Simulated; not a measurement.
## Single-point calculation of ZrHBr$_{3}$O

The run: single-point calculation of ZrHBr$_{3}$O, multiplicity 3. Method and program: UKS M06-2X/def2-mTZVPP.

The geometry comes from this level: PBE0-D4/def2-TZVP.

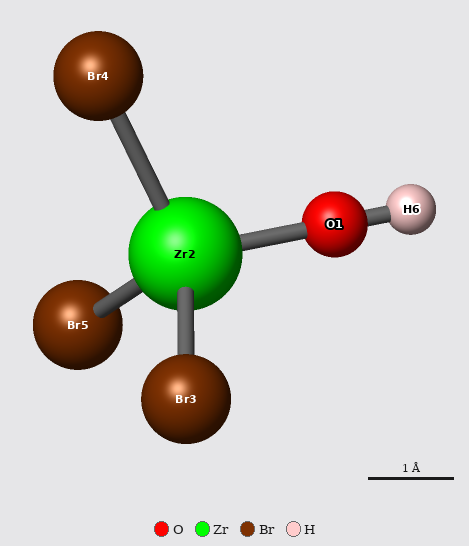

The structure (ball-and-stick view, seen at a tilt; atoms are numbered from 1 in the order of the input). Sticks mark near contacts.

### Input file
```yaml
crystal:
  periodic: [false, false, false]
  atoms:
    - {symbol: O, position_ang: [-0.020183, 0.199506, 1.482634]}
    - {symbol: Zr, position_ang: [0.004809, -0.050227, -0.374410]}
    - {symbol: Br, position_ang: [1.872706, -1.587513, -0.961542]}
    - {symbol: Br, position_ang: [-2.164316, -1.040235, -1.089843]}
    - {symbol: Br, position_ang: [0.338848, 2.152300, -1.485424]}
    - {symbol: H, position_ang: [-0.031856, 0.326169, 2.428575]}
basis:
  gaussian: {orbitals: def2-mTZVPP}
magnetization: {spin_polarized: true, initial_magnetization: 2}
hamiltonian: {xc: {name: M06-2X}}
output: {forces: true}
```

Launch command:
```bash
dft run in.yaml --threads 4 --pin off --events-out ev --progress --plain --max-ram 11315MiB
```

### Log
```
Error: YAML parse error: error: line 13 column 19: hamiltonian.xc: no functional is named "M06-2X"; the names, which are not case-sensitive, are SVWN5, SPW92, PBE, PBE0, PBEsol, revPBE, revPBE0, RPBE, rPW86-PBE, HSE06, wPBEh, LC-wPBE, HISS, HF, BLYP, B3LYP, B3LYP5, BHLYP, CAM-B3LYP, r2SCAN, r2SCANh, r2SCAN0, r2SCAN50, B97, wB97, wB97X, wB97X-V, B97M-V, wB97M-V, B2PLYP, B2GP-PLYP, PBE0-DH, PBE-QIDH
  --> <input>:13:19
   |
11 |   gaussian: {orbitals: def2-mTZVPP}
12 | magnetization: {spin_polarized: true, initial_magnetization: 2}
13 | hamiltonian: {xc: {name: M06-2X}}
   |                   ^ hamiltonian.xc: no functional is named "M06-2X"; the names, which are not case-sensitive, are SVWN5, SPW92, PBE, PBE0, PBEsol, revPBE, revPBE0, RPBE, rPW86-PBE, HSE06, wPBEh, LC-wPBE, HISS, HF, BLYP, B3LYP, B3LYP5, BHLYP, CAM-B3LYP, r2SCAN, r2SCANh, r2SCAN0, r2SCAN50, B97, wB97, wB97X, wB97X-V, B97M-V, wB97M-V, B2PLYP, B2GP-PLYP, PBE0-DH, PBE-QIDH
14 | output: {forces: true}
   |
```

### Outcome

```json
{"quantity": "outcome", "value": "refused by the program"}
{"quantity": "hardware", "value": "4 threads of Arm Neoverse V2, 23 GiB of memory available, shared host"}
```

### What went wrong

This input holds a deliberate fault: method. The program refused the input: “YAML parse error: error: line 13 column 19: hamiltonian.xc: no functional is named "M06-2X" …”

Cost: the run behind this (6 atoms in its input) lasted 0.05 s of wall time on 4 threads of Arm Neoverse V2. The machine was shared with other jobs. The program was a development build.
